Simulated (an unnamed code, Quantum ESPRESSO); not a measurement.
**Sr (Strontium): phonons and their coupling to the electrons**

Aim: phonons of metallic Sr (Strontium) and how strongly they couple to the electrons.

Main program and level: Quantum ESPRESSO 7.5; DFT PBE, scalar-relativistic, plane waves, PseudoDojo norm-conserving pseudopotentials.

## (1) The structure

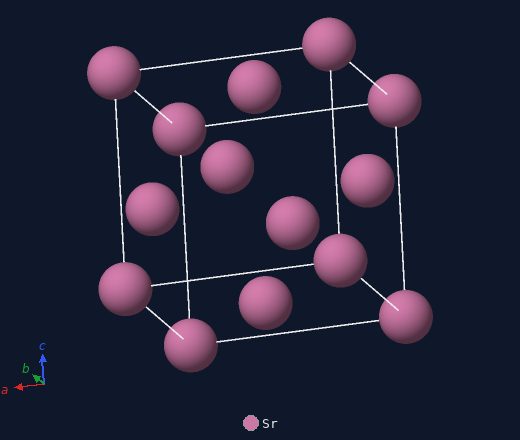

The cell as given, from a free direction (strontium pink). This picture shows the conventional cell, with its axes. Some periodic images of atoms are drawn too.

## (2) A probe with smearing

A cheap run with smearing and empty bands tells whether the crystal has a gap, which decides between fixed occupations and smearing later on.

Contents of probe.in:

```
&CONTROL
  calculation = 'scf'
  prefix      = 'x'
  outdir      = './tmp'
  pseudo_dir  = './pseudo'
  tprnfor     = .true.
  tstress     = .true.
  verbosity   = 'high'
/
&SYSTEM
  ibrav       = 0
  nat         = 1
  ntyp        = 1
  ecutwfc     = 56.0
  occupations = 'smearing'
  smearing    = 'gaussian'
  degauss     = 0.01
/
&ELECTRONS
  conv_thr         = 1.0d-07
  mixing_beta      = 0.7
  electron_maxstep = 100
/
ATOMIC_SPECIES
 Sr     87.6200  Sr.upf
CELL_PARAMETERS angstrom
     0.000000000    3.042350000    3.042350000
     3.042350000    0.000000000    3.042350000
     3.042350000    3.042350000    0.000000000
ATOMIC_POSITIONS crystal
 Sr     0.000000000   0.000000000   0.000000000
K_POINTS automatic
 6 6 6 0 0 0
```

Started as:

```bash
$ OMP_NUM_THREADS=1 mpirun -n 4 pw.x -nk 4 -in probe.in > probe.out
```

Log:

```text
[banners, grids, parts of the stress and lines that vanish by symmetry left out]
Program PWSCF v.7.5
     Message from routine setup:
     using ibrav=0 with symmetry is DISCOURAGED, use correct ibrav instead
[...]
kinetic-energy cutoff     =      56.0000  Ry
     charge density cutoff     =     224.0000  Ry
     scf convergence threshold =      1.0E-07
[...]
Exchange-correlation= PBE
                           (   1   4   3   4   0   0   0)
[...]
48 Sym. Ops., with inversion, found
[...]
(     0          1          0      )
                  (     0          0          1      )
[...]
( -0.0000000  1.0000000  0.0000000 )
                  ( -0.0000000  0.0000000  1.0000000 )
[...]
(     1          0         -1      )
                  (     0          0         -1      )
[...]
(  1.0000000 -0.0000000 -0.0000000 )
                  (  0.0000000 -1.0000000 -0.0000000 )
[...]
(    -1          1          0      )
                  (     0          1         -1      )
[...]
( -1.0000000  0.0000000 -0.0000000 )
                  ( -0.0000000  1.0000000 -0.0000000 )
[...]
number of k points=    16  Gaussian smearing, width (Ry)=  0.0100
[...]
End of self-consistent calculation
[...]
the Fermi energy is     4.9618 ev
!    total energy              =     -68.46549021 Ry
[...]
convergence has been achieved in   4 iterations
[...]
atom    1 type  1   force =     0.00000000    0.00000000    0.00000000
[...]
Total force =     0.000000     Total SCF correction =     0.000000
[...]
total   stress  (Ry/bohr**3)                   (kbar)     P=       -5.42
[...]
XML data file, charge density, pseudopotentials, collected wavefunctions

   JOB DONE.
```

The job ended after 4 s (4 MPI ranks of Intel Xeon at 2.70GHz, shared host; 14 s of CPU time).

This step gave:

| Item | Value |
| --- | --- |
| volume per atom | 56.32 Å³ |
| pressure | -0.542 GPa |
| gap on the k-mesh | 0.03710 eV |

A gap of 0.037 eV on this mesh is too small to trust, so smearing is kept; the start stands at -0.54 GPa.

## (3) Relaxation

The harmonic expansion starts where the forces on the atoms vanish, and stress shifts the frequencies, so cell and atoms are relaxed with tight thresholds.

Contents of relax.in:

```
&CONTROL
  calculation   = 'vc-relax'
  prefix        = 'x'
  outdir        = './tmp'
  pseudo_dir    = './pseudo'
  tprnfor       = .true.
  tstress       = .true.
  forc_conv_thr = 2.0d-05
  etot_conv_thr = 1.0d-07
  nstep         = 40
/
&SYSTEM
  ibrav       = 0
  nat         = 1
  ntyp        = 1
  ecutwfc     = 56.0
  occupations = 'smearing'
  smearing    = 'gaussian'
  degauss     = 0.002
/
&ELECTRONS
  conv_thr         = 1.0d-11
  mixing_beta      = 0.7
  electron_maxstep = 100
/
&IONS
/
&CELL
  press_conv_thr = 0.2
/
ATOMIC_SPECIES
 Sr     87.6200  Sr.upf
CELL_PARAMETERS angstrom
     0.000000000    3.042350000    3.042350000
     3.042350000    0.000000000    3.042350000
     3.042350000    3.042350000    0.000000000
ATOMIC_POSITIONS crystal
 Sr     0.000000000   0.000000000   0.000000000
K_POINTS automatic
 12 12 12 0 0 0
```

Started as:

```bash
$ OMP_NUM_THREADS=1 mpirun -n 4 pw.x -nk 4 -in relax.in > relax.out
```

Log:

```text
[banners, grids, parts of the stress and lines that vanish by symmetry left out]
[banner, memory and clock lines left out]
Program PWSCF v.7.5

[...]
kinetic-energy cutoff     =      56.0000  Ry
     charge density cutoff     =     224.0000  Ry
     scf convergence threshold =      1.0E-11
[...]
energy convergence thresh.=      1.0E-07
     force convergence thresh. =      2.0E-05
     press convergence thresh. =      2.0E-01
     Exchange-correlation= PBE
                           (   1   4   3   4   0   0   0)
[...]
48 Sym. Ops., with inversion, found
[...]
number of k points=    72  Gaussian smearing, width (Ry)=  0.0020
[...]
End of self-consistent calculation
[...]
the Fermi energy is     4.9641 ev
!    total energy              =     -68.46632942 Ry
[...]
convergence has been achieved in   7 iterations
[...]
atom    1 type  1   force =     0.00000000    0.00000000    0.00000000
     Total force =     0.000000     Total SCF correction =     0.000000
[...]
total   stress  (Ry/bohr**3)                   (kbar)     P=       -6.42
[...]
number of bfgs steps    =   0
[...]
CELL_PARAMETERS (angstrom)
[...]
ATOMIC_POSITIONS (crystal)
Sr               0.0000000000        0.0000000000        0.0000000000
[...]
New effective cutoffs (rho, wfc):  223.84   56.12
[...]
End of self-consistent calculation
[...]
the Fermi energy is     4.9871 ev
!    total energy              =     -68.46638201 Ry
[...]
convergence has been achieved in   4 iterations
[...]
atom    1 type  1   force =     0.00000000    0.00000000    0.00000000
     Total force =     0.000000     Total SCF correction =     0.000000
[...]
total   stress  (Ry/bohr**3)                   (kbar)     P=       -6.03
[...]
number of bfgs steps    =   1
[...]
WARNING: bfgs curvature condition failed, Theta= 0.854
[...]
CELL_PARAMETERS (angstrom)
[...]
ATOMIC_POSITIONS (crystal)
Sr               0.0000000000        0.0000000000        0.0000000000
[...]
New effective cutoffs (rho, wfc):  224.57   56.30
[...]
End of self-consistent calculation
[...]
the Fermi energy is     5.0217 ev
!    total energy              =     -68.46645437 Ry
[...]
convergence has been achieved in   6 iterations
[...]
atom    1 type  1   force =     0.00000000    0.00000000    0.00000000
     Total force =     0.000000     Total SCF correction =     0.000000
[...]
total   stress  (Ry/bohr**3)                   (kbar)     P=       -5.42
[...]
number of bfgs steps    =   2
[...]
CELL_PARAMETERS (angstrom)
[...]
ATOMIC_POSITIONS (crystal)
Sr               0.0000000000        0.0000000000        0.0000000000
[...]
New effective cutoffs (rho, wfc):  225.68   56.58
[...]
End of self-consistent calculation
[...]
the Fermi energy is     5.0742 ev
!    total energy              =     -68.46654794 Ry
[...]
convergence has been achieved in   6 iterations
[...]
atom    1 type  1   force =     0.00000000    0.00000000    0.00000000
     Total force =     0.000000     Total SCF correction =     0.000000
[...]
convergence has been achieved in   6 iterations
[...]
atom    1 type  1   force =     0.00000000    0.00000000    0.00000000
     Total force =     0.000000     Total SCF correction =     0.000000
[...]
total   stress  (Ry/bohr**3)                   (kbar)     P=       -3.02
[...]
number of bfgs steps    =   4
[...]
CELL_PARAMETERS (angstrom)
[...]
ATOMIC_POSITIONS (crystal)
Sr               0.0000000000        0.0000000000        0.0000000000
[...]
New effective cutoffs (rho, wfc):  229.92   57.64
[...]
the Fermi energy is     5.2759 ev
!    total energy              =     -68.46673171 Ry
[...]
convergence has been achieved in   6 iterations
[...]
atom    1 type  1   force =     0.00000000    0.00000000    0.00000000
     Total force =     0.000000     Total SCF correction =     0.000000
[...]
total   stress  (Ry/bohr**3)                   (kbar)     P=       -0.69
[...]
number of bfgs steps    =   5
[...]
CELL_PARAMETERS (angstrom)
[...]
ATOMIC_POSITIONS (crystal)
Sr               0.0000000000        0.0000000000        0.0000000000
[...]
New effective cutoffs (rho, wfc):  230.67   57.83
[...]
the Fermi energy is     5.3117 ev
!    total energy              =     -68.46673575 Ry
[...]
convergence has been achieved in   5 iterations
[...]
atom    1 type  1   force =     0.00000000    0.00000000    0.00000000
     Total force =     0.000000     Total SCF correction =     0.000000
[...]
total   stress  (Ry/bohr**3)                   (kbar)     P=        0.02
[...]
number of bfgs steps    =   6
[...]
CELL_PARAMETERS (angstrom)
[...]
ATOMIC_POSITIONS (crystal)
Sr               0.0000000000        0.0000000000        0.0000000000
[...]
New effective cutoffs (rho, wfc):  230.65   57.82
[...]
End of self-consistent calculation
[...]
the Fermi energy is     5.3109 ev
!    total energy              =     -68.46673575 Ry
[...]
convergence has been achieved in   3 iterations
[...]
atom    1 type  1   force =     0.00000000    0.00000000    0.00000000
     Total force =     0.000000     Total SCF correction =     0.000000
[...]
total   stress  (Ry/bohr**3)                   (kbar)     P=       -0.00
[...]
bfgs converged in   8 scf cycles and   7 bfgs steps
[...]
End of BFGS Geometry Optimization
     Final enthalpy           =     -68.4667357517 Ry
     File ./tmp/x.bfgs deleted, as requested
[...]
CELL_PARAMETERS (angstrom)
[...]
ATOMIC_POSITIONS (crystal)
Sr               0.0000000000        0.0000000000        0.0000000000
[...]
Final scf calculation at the relaxed structure.
[...]
kinetic-energy cutoff     =      56.0000  Ry
     charge density cutoff     =     224.0000  Ry
     scf convergence threshold =      1.0E-13
[...]
press convergence thresh. =      2.0E-01
     Exchange-correlation= PBE
                           (   1   4   3   4   0   0   0)
[...]
48 Sym. Ops., with inversion, found
[...]
number of k points=    72  Gaussian smearing, width (Ry)=  0.0020
[...]
c_bands:  1 eigenvalues not converged
     c_bands:  1 eigenvalues not converged
     c_bands:  2 eigenvalues not converged
     c_bands:  1 eigenvalues not converged
[...]
c_bands:  1 eigenvalues not converged
     c_bands:  2 eigenvalues not converged
[...]
End of self-consistent calculation
[...]
the Fermi energy is     5.3109 ev
!    total energy              =     -68.46647103 Ry
[...]
convergence has been achieved in   8 iterations
[...]
atom    1 type  1   force =     0.00000000    0.00000000    0.00000000
     Total force =     0.000000     Total SCF correction =     0.000000
[...]
total   stress  (Ry/bohr**3)                   (kbar)     P=       -0.94
[...]
XML data file, charge density, pseudopotentials, collected wavefunctions
```

Run time: 62 s. Hardware: 4 MPI ranks.

Relaxation path:

| step | energy less that of the first step (eV) | largest force (eV/Å) | pressure (GPa) | volume (Å³) |
| --- | --- | --- | --- | --- |
| 1 | 0.0000 | 0.0000 | -0.64 | 56.32 |
| 2 | -0.0007 | 0.0000 | -0.60 | 56.14 |
| 3 | -0.0017 | 0.0000 | -0.54 | 55.86 |
| 4 | -0.0030 | 0.0000 | -0.45 | 55.45 |
| 5 | -0.0044 | 0.0000 | -0.30 | 54.83 |
| 6 | -0.0055 | 0.0000 | -0.07 | 53.92 |
| 7 | -0.0055 | 0.0000 | 0.00 | 53.66 |
| 8 | -0.0055 | 0.0000 | 0.00 | 53.67 |
| 9 | -0.0019 | 0.0000 | -0.09 | 53.67 |

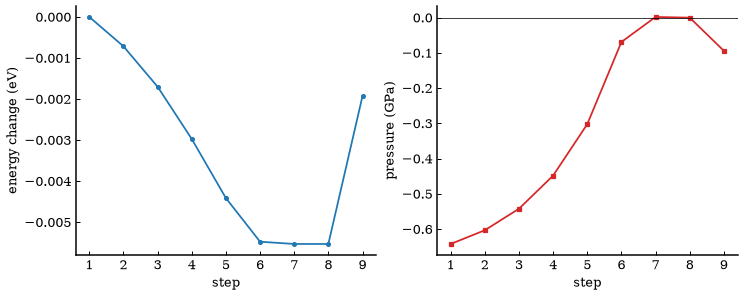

Energy and pressure along the relaxation.

| conventional cell, symmetrised | before | after | change |
| --- | --- | --- | --- |
| a (Å) | 6.085 | 5.988 | -1.6 % |
| b (Å) | 6.085 | 5.988 | -1.6 % |
| c (Å) | 6.085 | 5.988 | -1.6 % |
| volume (Å³/atom) | 56.32 | 53.67 | -4.7 % |

Final coordinates:

```cif
data_structure
_symmetry_space_group_name_H-M 'P 1'
_symmetry_Int_Tables_number 1
_cell_length_a 4.2339
_cell_length_b 4.2339
_cell_length_c 4.2339
_cell_angle_alpha 60.000
_cell_angle_beta 60.000
_cell_angle_gamma 60.000
_cell_volume 53.67
loop_
_atom_site_label
_atom_site_type_symbol
_atom_site_fract_x
_atom_site_fract_y
_atom_site_fract_z
_atom_site_occupancy
Sr1 Sr 0.00000 0.00000 0.00000 1
```

The last row of the table of steps is pw.x's closing run on a basis chosen anew for the final cell, so its energy can jump.

This step gave:

* volume per atom: 53.67 Å³
* pressure: -0.09400 GPa
* gap on the k-mesh: 0 eV

The volume changes by -4.7 % from the cell with which this run began.

## (4) Self-consistent run for the response

The response is built on this ground state, so it is converged far tighter than an energy would need. Smearing stays on, as the first look found no gap above 0.3 eV.

Contents of scf.in:

```
&CONTROL
  calculation = 'scf'
  prefix      = 'x'
  outdir      = './tmp'
  pseudo_dir  = './pseudo'
  tprnfor     = .true.
  tstress     = .true.
/
&SYSTEM
  ibrav       = 0
  nat         = 1
  ntyp        = 1
  ecutwfc     = 56.0
  occupations = 'smearing'
  smearing    = 'gaussian'
  degauss     = 0.002
/
&ELECTRONS
  conv_thr         = 1.0d-12
  mixing_beta      = 0.7
  electron_maxstep = 100
/
ATOMIC_SPECIES
 Sr     87.6200  Sr.upf
CELL_PARAMETERS angstrom
     0.000000000    2.993807539    2.993807539
     2.993807539    0.000000000    2.993807539
     2.993807539    2.993807539    0.000000000
ATOMIC_POSITIONS crystal
 Sr     0.000000000   0.000000000   0.000000000
K_POINTS automatic
 12 12 12 0 0 0
```

Started as:

```bash
$ OMP_NUM_THREADS=1 mpirun -n 4 pw.x -nk 4 -in scf.in > scf.out
```

Log:

```text
[banners, grids, parts of the stress and lines that vanish by symmetry left out]
[banner, memory and clock lines left out]
Program PWSCF v.7.5

[...]
kinetic-energy cutoff     =      56.0000  Ry
     charge density cutoff     =     224.0000  Ry
     scf convergence threshold =      1.0E-12
[...]
Exchange-correlation= PBE
                           (   1   4   3   4   0   0   0)
[...]
48 Sym. Ops., with inversion, found
[...]
number of k points=    72  Gaussian smearing, width (Ry)=  0.0020
[...]
End of self-consistent calculation
[...]
the Fermi energy is     5.3109 ev
!    total energy              =     -68.46647103 Ry
[...]
convergence has been achieved in   7 iterations
[...]
atom    1 type  1   force =     0.00000000    0.00000000    0.00000000
     Total force =     0.000000     Total SCF correction =     0.000000
[...]
total   stress  (Ry/bohr**3)                   (kbar)     P=       -0.94
[...]
XML data file, charge density, pseudopotentials, collected wavefunctions
```

The job ended after 13 s (4 MPI ranks).

The cell stands at -0.094 GPa, close enough for phonons.

## (5) Levels on a dense mesh

The coupling is a sum over pairs of states at the Fermi level and needs a much denser mesh than the density does.

scf_fit.in, as its differences from scf.in of step 4:

```diff
@@ -16,5 +16,6 @@
   degauss     = 0.002
+  la2F        = .true.
 /
 &ELECTRONS
-  conv_thr         = 1.0d-12
+  conv_thr         = 1.0d-10
   mixing_beta      = 0.7
@@ -31,2 +32,2 @@
 K_POINTS automatic
- 12 12 12 0 0 0
+ 24 24 24 0 0 0
```

Started as:

```bash
$ OMP_NUM_THREADS=1 mpirun -n 4 pw.x -nk 4 -in scf_fit.in > scf_fit.out
```

Log:

```text
[banners, grids, parts of the stress and lines that vanish by symmetry left out]
[banner, memory and clock lines left out]
Program PWSCF v.7.5

[...]
kinetic-energy cutoff     =      56.0000  Ry
     charge density cutoff     =     224.0000  Ry
     scf convergence threshold =      1.0E-10
[...]
Exchange-correlation= PBE
                           (   1   4   3   4   0   0   0)
[...]
48 Sym. Ops., with inversion, found
[...]
number of k points=   413  Gaussian smearing, width (Ry)=  0.0020
[...]
End of self-consistent calculation
[...]
the Fermi energy is     5.3290 ev
!    total energy              =     -68.46651768 Ry
[...]
convergence has been achieved in   6 iterations
[...]
atom    1 type  1   force =     0.00000000    0.00000000    0.00000000
     Total force =     0.000000     Total SCF correction =     0.000000
[...]
total   stress  (Ry/bohr**3)                   (kbar)     P=       -0.87
[...]
XML data file, charge density, pseudopotentials, collected wavefunctions
```

Wall time 46 s (4 MPI ranks); 3 min of CPU time.

Numbers from this step:

```
pressure : -0.08700 GPa
```

## (6) Self-consistent run for the response

The run on the dense mesh left its levels for the electron-phonon sums; ph.x needs the ground state on the coarse mesh, so pw.x runs once more in the same folder.

scf.in is that of step 4.

Started as:

```bash
$ OMP_NUM_THREADS=1 mpirun -n 4 pw.x -nk 4 -in scf.in > scf.out
```

Log:

```text
[banners, grids, parts of the stress and lines that vanish by symmetry left out]
[banner, memory and clock lines left out]
Program PWSCF v.7.5

[...]
kinetic-energy cutoff     =      56.0000  Ry
     charge density cutoff     =     224.0000  Ry
     scf convergence threshold =      1.0E-12
[...]
Exchange-correlation= PBE
                           (   1   4   3   4   0   0   0)
[...]
48 Sym. Ops., with inversion, found
[...]
number of k points=    72  Gaussian smearing, width (Ry)=  0.0020
[...]
End of self-consistent calculation
[...]
the Fermi energy is     5.3109 ev
!    total energy              =     -68.46647103 Ry
[...]
convergence has been achieved in   7 iterations
[...]
atom    1 type  1   force =     0.00000000    0.00000000    0.00000000
     Total force =     0.000000     Total SCF correction =     0.000000
[...]
total   stress  (Ry/bohr**3)                   (kbar)     P=       -0.94
[...]
XML data file, charge density, pseudopotentials, collected wavefunctions
```

It took 11 s on 4 MPI ranks.

This step gave:

```
pressure : -0.09400 GPa
```

(Continued in part 2 of 4.)

[Host names and launcher messages were left out of these logs when they were recorded.]

[Logs are printed without paths, hosts, clocks, repeated set-up lines and the standing remarks that a program may print on its own settings, such as how far it seeks lower states.]

[Hosts, paths, dates, database ids (printed as entryN), source tags and the programs' standing remarks are cut or masked in the printed files.]
